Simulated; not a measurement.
## S on W(100): change of the work function

How does S on the hollow site change the work function of W(100) as the layer fills?

Method: plane-wave DFT, PBE-D3(BJ), built-in PAW, in the first sound run; inputs show where later runs differ.

## Step 1: Set-up

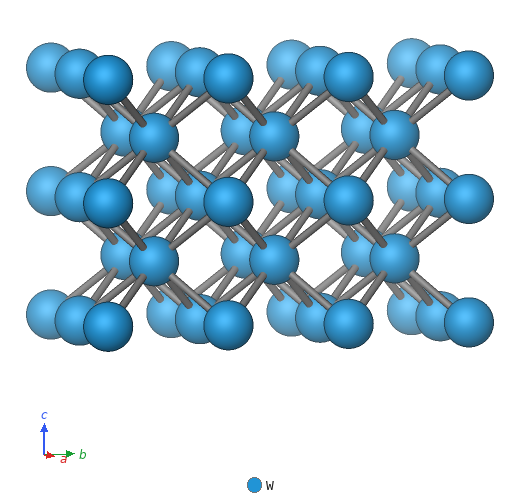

The starting structure, seen from the side, with the c axis up (tungsten blue). 2×3×1 cells are drawn. Some periodic images of atoms are drawn too.

The cell holds 5 atoms: 5 W. Its edges and angles: a = 3.160 Å, b = 3.160 Å, c = 24.320 Å, α = 90.0°, β = 90.0°, γ = 90.0°. Vacuum lies along c.

## Step 2: The clean slab

The bare slab comes first, as the zero from which every change is counted. The two lowest layers are held at bulk places and the upper ones relax. The dipole correction removes the false field that a one-sided slab makes across the periodic vacuum, so each face gets a flat vacuum level of its own.

Input file input.yaml:

```yaml
crystal:
  lattice:
    - [3.16, 0.0, 0.0]
    - [0.0, 3.16, 0.0]
    - [0.0, 0.0, 24.32]
  atoms:
    - { symbol: W, position: [0.0, 0.0, 0.3700657895] }
    - { symbol: W, position: [0.5, 0.5, 0.4350328947] }
    - { symbol: W, position: [0.0, 0.0, 0.5] }
    - { symbol: W, position: [0.5, 0.5, 0.5649671053] }
    - { symbol: W, position: [0.0, 0.0, 0.6299342105] }
kpoints:
  mp_grid: { grid: [10, 10, 1] }
hamiltonian:
  xc: pbe
  dispersion: d3bj
scf:
  occupations: { method: fermi_dirac, width: 0.1 }
  convergence: { dr2_threshold: 1.0e-08 }
efield:
  axis: 3
  dipole_correction: true
  ramp_position: 0.97
  ramp_width: 0.06
relax:
  f_tol: 0.02
  max_steps: 60
  constraints: [{ sites: [0, 1] }]
output:
  write_potential: true
  write_density: true
  volumetric_format: npy
```

Command:

```console
$ dft run input.yaml --threads 4 --pin off --max-ram 12288MiB --backend cpu --events-out ev --progress --plain --runs-dir out
```

Numbers of over 12 decimals in the logs are rounded to 6 here.

The log of the run:

```text
Engine: dft, aarch64-unknown-linux-gnu
Pseudopotentials: kind: paw
Pseudopotential: W, paw, valence charge 14, recommended cutoff 420 eV (normal), W.paw
Functional definition: PBE
  parameter kappa = 0.804
  parameter beta = 0.066725
  exchange = pbe_x(kappa = kappa, mu = beta*pi^2/3)
  correlation = pbe_c(beta = beta)
Crystal: 5 atoms, lattice volume = 242.850 Å³
Basis set: ecut = 420 eV, 4785 PW (Γ), exchange–correlation on 48×48×360 points (8 copies of the dense FFT grid, shifted against one another)
Bands: 42, of which v1, the nominal top of the filled ones, is band 35 counted from 1 (34 counted from 0)
Symmetry: 8 space group operations
k-points: 21 of 100
Non-local potential: W, projectors of the file, l = 0: 3, l = 1: 2, l = 2: 2, l = 3: 1
PAW form: soft (Blöchl's): semilocal exchange-correlation on the pseudo side does not see the compensation charge
PAW one-centre angular grid: W, 590 points (default); XC on 64 Gauss nodes
Initial density: superposition of atomic densities (neutral atoms: chi_scale 0, normalization atom), corrected by the library's trained network
Initial wavefunctions: pseudopotential atomic-orbital guess
Functional: x = pbe(κ = 0.804, μ = 0.219515), c = pbe(β = 0.066725)
SCF iter   1: F=—  HF=-51921.284448 eV  |F-HF|=—  |Δ(HF+E_count)|=         —  Δρ=5.77e-3  dr2=2.38e-1  ethr=1.77e-3  p=0.000 e·Å  D=6.81e-15 V/Å  ΔV_dip=-0.00 eV  dr2_dipole=4.80e-8  V_vac-E_F(+/−)=4.36/4.36 eV  ⟨swp⟩=8.6  Hψ=4224  notcnv=0
efield: sawtooth ramp at fractional position 0.9700 (set: `efield.ramp_position`, or a place that a band, a saddle search or an elastic batch's reference lends), width 0.0600; the density the first Hamiltonian is built on has a dipole p = 0.000 e·Å; the dipole correction subtracts the counter field D = 6.81e-15 V/Å, which shifts the + side's vacuum level by -0.00 eV against the − side's; the planar-averaged density in the ramp window peaks in size at 1.3e-5 e/Å³
preconditioner: auto → LDOS  [metal: Δε(μ)=0.051 eV  Ē_g=4.216 eV  σ=0.100 eV  W_gap=0.13  n_scr=44 (ndim 8)  ℏωp=13.1 eV  f_vac=0.578  D(μ)=6.66/eV (n_scr^D=44)  β→1.0]
SCF iter   2: F=—  HF=-51921.268427 eV  |F-HF|=—  |Δ(HF+E_count)|=   1.60e-2  Δρ=4.23e-3  dr2=9.92e-2  ethr=3.40e-4  p=-0.000 e·Å  D=-4.49e-6 V/Å  ΔV_dip=0.00 eV  dr2_dipole=1.54e-7  V_vac-E_F(+/−)=4.27/4.27 eV  ⟨swp⟩=2.3  Hψ=1521  notcnv=0
SCF iter   3: F=—  HF=-51921.258713 eV  |F-HF|=—  |Δ(HF+E_count)|=   9.71e-3  Δρ=1.05e-3  dr2=7.66e-3  ethr=1.42e-4  p=-0.000 e·Å  D=-1.75e-6 V/Å  ΔV_dip=0.00 eV  dr2_dipole=1.25e-8  V_vac-E_F(+/−)=4.27/4.27 eV  ⟨swp⟩=2.0  Hψ=1340  notcnv=0
SCF iter   4: F=—  HF=-51921.258931 eV  |F-HF|=—  |Δ(HF+E_count)|=   2.18e-4  Δρ=3.29e-4  dr2=3.65e-4  ethr=1.09e-5  p=-0.000 e·Å  D=-2.82e-8 V/Å  ΔV_dip=0.00 eV  dr2_dipole=3.84e-10  V_vac-E_F(+/−)=4.25/4.25 eV  ⟨swp⟩=2.4  Hψ=1204  notcnv=0
SCF iter   5: F=—  HF=-51921.259012 eV  |F-HF|=—  |Δ(HF+E_count)|=   8.08e-5  Δρ=1.30e-4  dr2=2.94e-5  ethr=5.22e-7  p=-0.000 e·Å  D=-2.97e-7 V/Å  ΔV_dip=0.00 eV  dr2_dipole=3.48e-10  V_vac-E_F(+/−)=4.24/4.24 eV  ⟨swp⟩=3.0  Hψ=1372  notcnv=0
SCF iter   6: F=—  HF=-51921.259045 eV  |F-HF|=—  |Δ(HF+E_count)|=   3.34e-5  Δρ=4.90e-5  dr2=6.88e-6  ethr=4.21e-8  p=-0.000 e·Å  D=-2.04e-8 V/Å  ΔV_dip=0.00 eV  dr2_dipole=2.81e-12  V_vac-E_F(+/−)=4.24/4.24 eV  ⟨swp⟩=2.8  Hψ=1605  notcnv=0
SCF iter   7: F=—  HF=-51921.259340 eV  |F-HF|=—  |Δ(HF+E_count)|=   2.95e-4  Δρ=1.24e-5  dr2=3.01e-7  ethr=9.83e-9  p=0.000 e·Å  D=5.29e-8 V/Å  ΔV_dip=-0.00 eV  dr2_dipole=5.86e-12  V_vac-E_F(+/−)=4.24/4.24 eV  ⟨swp⟩=2.6  Hψ=1584  notcnv=0
SCF iter   8: F=—  HF=-51921.259342 eV  |F-HF|=—  |Δ(HF+E_count)|=   1.14e-6  Δρ=3.04e-6  dr2=3.21e-8  ethr=4.30e-10  p=0.000 e·Å  D=4.85e-8 V/Å  ΔV_dip=-0.00 eV  dr2_dipole=3.49e-14  V_vac-E_F(+/−)=4.24/4.24 eV  ⟨swp⟩=3.0  Hψ=1722  notcnv=0
SCF iter   9: F=-51921.259342 eV  HF=-51921.259342 eV  |F-HF|=9.36e-9  |Δ(HF+E_count)|=   8.29e-8  Δρ=9.99e-7  dr2=7.32e-9  ethr=1.43e-11  p=0.000 e·Å  D=6.39e-9 V/Å  ΔV_dip=-0.00 eV  dr2_dipole=2.63e-12  V_vac-E_F(+/−)=4.24/4.24 eV  ⟨swp⟩=11.3  Hψ=6762  notcnv=0
SCF 1 converged in 9 iterations: F = -51921.259342 eV  dr2 = 7.32e-9
  greatest PAW one-centre occupation: 1.000 electrons in one spin orbital (limit 2), on the W atom at site 4 (counted from 0), in its partial waves of l = 0
relax step   1: F+E_penalty+E_count = -51921.25934170 eV  Δ(F+E_penalty+E_count) = +0.000e0 eV  max|allowed force component| = 1.532e0 eV/Å  Δτ_max = 0.0000 Å  (9 SCF iters, accepted)
Initial density: handed on by an earlier stage of this run
Initial wavefunctions: those handed on with the density
SCF iter   1: F=—  HF=-51921.333378 eV  |F-HF|=—  |Δ(HF+E_count)|=         —  Δρ=1.24e-2  dr2=3.25e0  ethr=3.10e-3  p=-0.000 e·Å  D=-2.91e-7 V/Å  ΔV_dip=0.00 eV  dr2_dipole=9.00e-1  V_vac-E_F(+/−)=4.28/4.28 eV  ⟨swp⟩=6.3  Hψ=2649  notcnv=0
efield: sawtooth ramp at fractional position 0.9700 (set: `efield.ramp_position`, or a place that a band, a saddle search or an elastic batch's reference lends), width 0.0600; the density the first Hamiltonian is built on has a dipole p = -0.000 e·Å; the dipole correction subtracts the counter field D = -2.91e-7 V/Å, which shifts the + side's vacuum level by +0.00 eV against the − side's; the planar-averaged density in the ramp window peaks in size at 1.5e-6 e/Å³
preconditioner: auto → LDOS  [metal: Δε(μ)=0.046 eV  Ē_g=4.374 eV  σ=0.100 eV  W_gap=0.11  n_scr=44 (ndim 8)  ℏωp=13.1 eV  f_vac=0.587  D(μ)=5.39/eV (n_scr^D=18)  β→1.0]
SCF iter   2: F=—  HF=-51921.244884 eV  |F-HF|=—  |Δ(HF+E_count)|=   8.85e-2  Δρ=4.72e-3  dr2=3.29e-1  ethr=3.10e-3  p=0.011 e·Å  D=8.46e-3 V/Å  ΔV_dip=-0.21 eV  dr2_dipole=2.03e-2  V_vac-E_F(+/−)=4.01/4.22 eV  ⟨swp⟩=2.3  Hψ=1344  notcnv=0
SCF iter   3: F=—  HF=-51921.221809 eV  |F-HF|=—  |Δ(HF+E_count)|=   2.31e-2  Δρ=1.88e-3  dr2=5.43e-2  ethr=4.70e-4  p=0.003 e·Å  D=2.55e-3 V/Å  ΔV_dip=-0.06 eV  dr2_dipole=2.53e-3  V_vac-E_F(+/−)=4.18/4.24 eV  ⟨swp⟩=2.5  Hψ=1379  notcnv=0
SCF iter   4: F=—  HF=-51921.216873 eV  |F-HF|=—  |Δ(HF+E_count)|=   4.94e-3  Δρ=4.18e-4  dr2=2.18e-3  ethr=7.75e-5  p=0.005 e·Å  D=3.99e-3 V/Å  ΔV_dip=-0.10 eV  dr2_dipole=6.18e-4  V_vac-E_F(+/−)=4.14/4.24 eV  ⟨swp⟩=2.6  Hψ=1271  notcnv=0
SCF iter   5: F=—  HF=-51921.216640 eV  |F-HF|=—  |Δ(HF+E_count)|=   2.33e-4  Δρ=1.43e-4  dr2=1.38e-4  ethr=3.12e-6  p=0.005 e·Å  D=4.09e-3 V/Å  ΔV_dip=-0.10 eV  dr2_dipole=2.09e-7  V_vac-E_F(+/−)=4.14/4.24 eV  ⟨swp⟩=2.8  Hψ=1474  notcnv=0
[...]
SCF iter   7: F=—  HF=-51921.388455 eV  |F-HF|=—  |Δ(HF+E_count)|=   2.93e-4  Δρ=9.06e-6  dr2=3.66e-7  ethr=5.88e-9  p=0.006 e·Å  D=4.26e-3 V/Å  ΔV_dip=-0.10 eV  dr2_dipole=2.97e-8  V_vac-E_F(+/−)=4.14/4.25 eV  ⟨swp⟩=2.8  Hψ=1637  notcnv=0
SCF iter   8: F=—  HF=-51921.388455 eV  |F-HF|=—  |Δ(HF+E_count)|=   3.87e-7  Δρ=3.54e-6  dr2=5.11e-8  ethr=5.24e-10  p=0.006 e·Å  D=4.28e-3 V/Å  ΔV_dip=-0.10 eV  dr2_dipole=3.64e-9  V_vac-E_F(+/−)=4.14/4.25 eV  ⟨swp⟩=3.2  Hψ=1685  notcnv=0
SCF iter   9: F=-51921.388455 eV  HF=-51921.388455 eV  |F-HF|=1.11e-8  |Δ(HF+E_count)|=   7.00e-8  Δρ=1.13e-6  dr2=5.52e-9  ethr=1.43e-11  p=0.006 e·Å  D=4.28e-3 V/Å  ΔV_dip=-0.10 eV  dr2_dipole=3.03e-13  V_vac-E_F(+/−)=4.14/4.25 eV  ⟨swp⟩=11.7  Hψ=6914  notcnv=0
SCF 3 converged in 9 iterations: F = -51921.388455 eV  dr2 = 5.52e-9
relax step   3: F+E_penalty+E_count = -51921.38845519 eV  Δ(F+E_penalty+E_count) = -1.291e-1 eV  max|allowed force component| = 2.321e-1 eV/Å  Δτ_max = 0.0949 Å  (9 SCF iters, accepted)
[...]
relax step   4: F+E_penalty+E_count = -51921.39020989 eV  Δ(F+E_penalty+E_count) = -1.755e-3 eV  max|allowed force component| = 1.231e-1 eV/Å  Δτ_max = 0.0627 Å  (9 SCF iters, accepted)
SCF iter   1: F=—  HF=-51921.395501 eV  |F-HF|=—  |Δ(HF+E_count)|=         —  Δρ=2.32e-3  dr2=1.13e-1  ethr=1.15e-3  p=0.006 e·Å  D=4.83e-3 V/Å  ΔV_dip=-0.12 eV  dr2_dipole=3.38e-2  V_vac-E_F(+/−)=4.14/4.26 eV  ⟨swp⟩=2.4  Hψ=1442  notcnv=0
efield: sawtooth ramp at fractional position 0.9700 (set: `efield.ramp_position`, or a place that a band, a saddle search or an elastic batch's reference lends), width 0.0600; the density the first Hamiltonian is built on has a dipole p = 0.006 e·Å; the dipole correction subtracts the counter field D = 4.83e-3 V/Å, which shifts the + side's vacuum level by -0.12 eV against the − side's; the planar-averaged density in the ramp window peaks in size at 1.1e-6 e/Å³
preconditioner: auto → LDOS  [metal: Δε(μ)=0.020 eV  Ē_g=4.285 eV  σ=0.100 eV  W_gap=0.05  n_scr=44 (ndim 8)  ℏωp=13.1 eV  f_vac=0.583  D(μ)=6.07/eV (n_scr^D=36)  β→1.0]
SCF iter   2: F=—  HF=-51921.393203 eV  |F-HF|=—  |Δ(HF+E_count)|=   2.30e-3  Δρ=8.52e-4  dr2=8.66e-3  ethr=1.62e-4  p=0.005 e·Å  D=4.09e-3 V/Å  ΔV_dip=-0.10 eV  dr2_dipole=7.85e-4  V_vac-E_F(+/−)=4.15/4.25 eV  ⟨swp⟩=1.6  Hψ=1078  notcnv=0
SCF iter   3: F=—  HF=-51921.392771 eV  |F-HF|=—  |Δ(HF+E_count)|=   4.32e-4  Δρ=6.88e-4  dr2=4.35e-3  ethr=1.24e-5  p=0.006 e·Å  D=4.56e-3 V/Å  ΔV_dip=-0.11 eV  dr2_dipole=1.26e-5  V_vac-E_F(+/−)=4.14/4.25 eV  ⟨swp⟩=3.3  Hψ=1527  notcnv=0
SCF iter   4: F=—  HF=-51921.392335 eV  |F-HF|=—  |Δ(HF+E_count)|=   4.37e-4  Δρ=8.19e-5  dr2=3.79e-5  ethr=6.22e-6  p=0.006 e·Å  D=4.43e-3 V/Å  ΔV_dip=-0.11 eV  dr2_dipole=3.30e-8  V_vac-E_F(+/−)=4.14/4.25 eV  ⟨swp⟩=2.1  Hψ=1174  notcnv=0
SCF iter   5: F=—  HF=-51921.392321 eV  |F-HF|=—  |Δ(HF+E_count)|=   1.39e-5  Δρ=2.63e-5  dr2=3.34e-6  ethr=5.41e-8  p=0.006 e·Å  D=4.52e-3 V/Å  ΔV_dip=-0.11 eV  dr2_dipole=1.69e-8  V_vac-E_F(+/−)=4.14/4.25 eV  ⟨swp⟩=3.0  Hψ=1657  notcnv=0
SCF iter   6: F=—  HF=-51921.392613 eV  |F-HF|=—  |Δ(HF+E_count)|=   2.92e-4  Δρ=1.00e-5  dr2=4.36e-7  ethr=4.76e-9  p=0.006 e·Å  D=4.62e-3 V/Å  ΔV_dip=-0.11 eV  dr2_dipole=5.43e-9  V_vac-E_F(+/−)=4.14/4.25 eV  ⟨swp⟩=2.4  Hψ=1350  notcnv=0
SCF iter   7: F=—  HF=-51921.392613 eV  |F-HF|=—  |Δ(HF+E_count)|=   3.29e-7  Δρ=3.18e-6  dr2=8.33e-8  ethr=6.23e-10  p=0.006 e·Å  D=4.69e-3 V/Å  ΔV_dip=-0.11 eV  dr2_dipole=8.79e-9  V_vac-E_F(+/−)=4.14/4.25 eV  ⟨swp⟩=2.9  Hψ=1643  notcnv=0
SCF iter   8: F=—  HF=-51921.392613 eV  |F-HF|=—  |Δ(HF+E_count)|=   6.75e-8  Δρ=1.24e-6  dr2=1.15e-8  ethr=1.19e-10  p=0.006 e·Å  D=4.71e-3 V/Å  ΔV_dip=-0.11 eV  dr2_dipole=9.39e-10  V_vac-E_F(+/−)=4.14/4.25 eV  ⟨swp⟩=2.6  Hψ=1360  notcnv=0
SCF iter   9: F=-51921.392613 eV  HF=-51921.392613 eV  |F-HF|=1.02e-10  |Δ(HF+E_count)|=   1.29e-8  Δρ=3.44e-7  dr2=7.91e-10  ethr=1.43e-11  p=0.006 e·Å  D=4.72e-3 V/Å  ΔV_dip=-0.11 eV  dr2_dipole=3.88e-11  V_vac-E_F(+/−)=4.14/4.25 eV  ⟨swp⟩=11.0  Hψ=6223  notcnv=0
SCF 5 converged in 9 iterations: F = -51921.392613 eV  dr2 = 7.91e-10
relax step   5: F+E_penalty+E_count = -51921.39261304 eV  Δ(F+E_penalty+E_count) = -2.403e-3 eV  max|allowed force component| = 6.166e-3 eV/Å  Δτ_max = 0.0257 Å  (9 SCF iters, accepted)
NSCF: frozen V_eff on 21 k-points
the band table was solved once a step of the walk had ended and its energy, with any forces and stress, was formed, with the checks that follow a solve (4282 applications of the Hamiltonian). They found nothing against the state; the energy, forces and stress were not computed again (output.eigenvalues in the input reference)
WARN: The output density's exchange-correlation potential varies sharply where the density is thin. Do not read a vacuum level from v_tot or v_xc, or from such a field of the output density. On a cell that repeats whose density bears no net charge and no dipole along the vacuum's axis use v_es (v_loc + v_h of the components); under efield.dipole_correction with no amplitude use v_es + v_field, which holds any externa [...]
SCF converged after 9 iterations
Free energy (F): -51921.392613 eV
Harris-Foulkes:  -51921.392613 eV  (|F-HF|=1.02e-10)
Internal energy: -51921.197237 eV  (E = F + TS)
E sigma→0 (E₀):  -51921.294925 eV
Entropy (-TS):   -0.195376 eV (-39.075 meV/atom)
Fermi energy:    4.618483 eV
Dipole field:    D = 0.004715 V/Å  (p = 0.006328 e·Å, saw-weighted, corrected)
Work function:   Φ+ = 4.1370 eV   Φ− = 4.2516 eV
Levels:          The Fermi level and band energies are counted from a zero that moves with the ramp; work functions are not
--- Per-component energies (eV) ---
  E_band       = -1645.849851
  E_kinetic    = 2240.777953
  E_local      = -86607.841487  (includes V_loc(G=0)·N_el)
  E_nonlocal   = 8.172932
  E_hartree    = 42261.738514
  E_xc         = -1327.969837
  E_vxc        = -1185.084972  (∫ρ·V_xc dr)
  E_paw        = -42813.085938  (= ΣΔE_a)
  E_vpaw       = -625.356982  (= ΣTr[D̂ρ^β])
  E_aug_tail   = -0.000291  (compensation charges beyond the density's cutoff)
  E_efield     = 0.000015  (sawtooth field / dipole correction)
  E_vefield    = 0.007920  (∫n·V_field dr)
  E_ewald      = 34319.368912
  E_disp       = -2.358010  (pairwise vdW)
  E_smearing   = -0.195376  (= −TS)
  E_closure    = 0.000000  (closes the sum)
  Σ components = -51921.392613   (vs F -51921.392613, Δ=0.00e0)
--- Forces (eV/Å), atoms counted from 1 ---
  atom   1  W      0.00000000     0.00000000     1.31045025
  atom   2  W     -0.00000000    -0.00000000    -1.31633868
  atom   3  W      0.00000000    -0.00000000     0.00616585
  atom   4  W      0.00000000     0.00000000     0.00073514
  atom   5  W     -0.00000000     0.00000000    -0.00100447
  max |Σ_I F_I| component: 8.08e-6 eV/Å
--- Band table (eV; the first three rows and the last of 21) ---
  k-point 0: bands = [... 31 lower, 3.9533, 3.9533, 4.2712, 4.4072, 4.5761, 4.6832, 4.7072, 4.7072, ... 3 higher]
  k-point 1: bands = [... 31 lower, 3.9600, 4.0425, 4.0769, 4.2531, 4.4782, 4.7533, 5.3608, 5.3635, ... 3 higher]
  k-point 2: bands = [... 31 lower, 3.6929, 3.7409, 3.8958, 3.9836, 4.9915, 5.2891, 5.4272, 5.6922, ... 3 higher]
  k-point 20: bands = [... 31 lower, 3.6620, 3.6620, 6.3942, 6.3942, 6.4343, 6.5844, 7.0105, 7.0105, ... 3 higher]
--- Relaxed structure (5 steps of the walk, 4 accepted, 0 SCFs on fresh bases) ---
  F+E_penalty+E_count = -51921.39261304 eV   max|allowed force component| = 6.166e-3 eV/Å
  atoms:
    - { symbol: W, position: [0.0, 0.0, 0.3700657895] }
    - { symbol: W, position: [0.500000, 0.500000, 0.435033] }
    - { symbol: W, position: [-1.1812357071607194e-18, 0, 0.499210] }
    - { symbol: W, position: [0.500000, 0.500000, 0.566264] }
    - { symbol: W, position: [-8.107330739519014e-18, 0, 0.624512] }
```

Elapsed: 27 s, on 4 threads of Arm Neoverse V1, shared host; peak memory 0.62 GiB.

The steps of the relaxation:

```tsv
step	energy less that of the first step (eV)	largest force component (eV/Å)
1	0.0000	1.5320
2	0.0424	2.0768
3	-0.1291	0.2321
4	-0.1309	0.1231
5	-0.1333	0.0062
```

Relaxation step 2 was tried and not accepted.

Forces are held to the 8 operations that the run works with; a distortion that breaks them can't arise in this run.

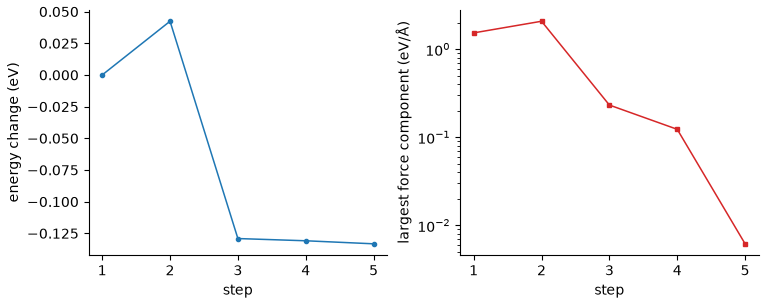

Energy and largest force along the relaxation.

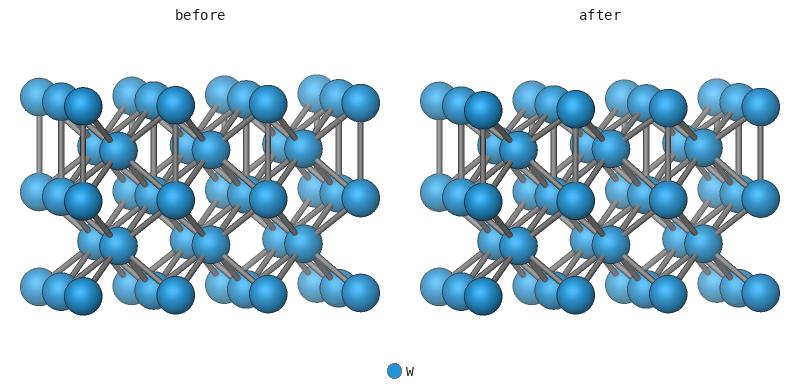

The structure before and after the relaxation, drawn at the same scale.

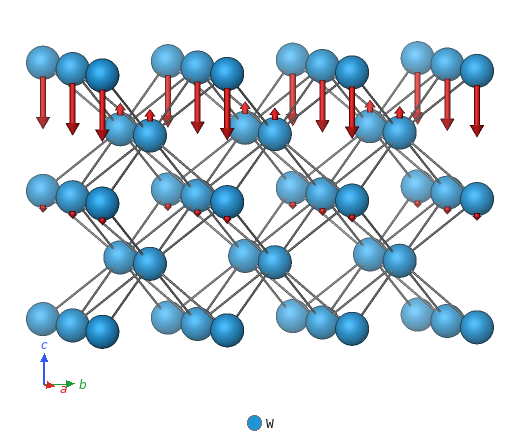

Displacements in the relaxation, exaggerated; the longest in the cell stands for 0.13 Å. 2×3×1 cells are drawn. Some periodic images of atoms are drawn too.

The atoms that moved most (Å):

```tsv
atom	dx	dy	dz	length
W5	0.000	0.000	-0.132	0.132
W4	0.000	0.000	0.032	0.032
W3	0.000	0.000	-0.019	0.019
```

Numbers from this step:

* energy at zero smearing: -51921.2949 eV
* work function, upper face: 4.137 eV
* work function, lower face: 4.252 eV
* dipole along the normal: 0.006328 e·Å
* step between the vacuum levels: -0.1147 eV

Running mean over 1.58 Å of the planar mean; the ramp of the sawtooth is left out. The electron's electrostatic potential energy less the Fermi level by z:

```tsv
z (Å)	electron's electrostatic potential energy less the Fermi level (eV)
3	4.25
4	4.25
5	4.24
6	4.16
7	3.41
8	-2.57
9	-11.3
10	-12.4
11	-12.8
12	-12.7
13	-12.2
14	-13.6
15	-12.9
16	-4.67
17	2.91
18	4.00
19	4.12
20	4.14
21	4.14
```

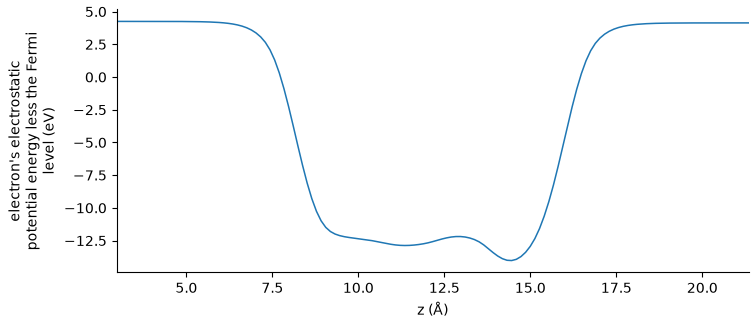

Electron's electrostatic potential energy less the Fermi level against z.

The relaxation took 5 steps and lowered the energy by 0.13 eV; the largest force on the free atoms ends at 0.0062 eV/Å.

The work function of the upper face is 4.14 eV.

(Continued in part 2 of 5.)

[Logs are printed without paths, hosts, clocks, repeated set-up lines and the standing remarks that a program may print on its own settings, such as how far it seeks lower states.]

[Hosts, paths, dates, database ids (printed as entryN), source tags and the programs' standing remarks are cut or masked in the printed files.]

[Maps of the electrostatic potential energy from the program leave out the sawtooth potential of an applied field or a dipole correction, so their vacuum need not be flat; planar profiles and work functions include it.]
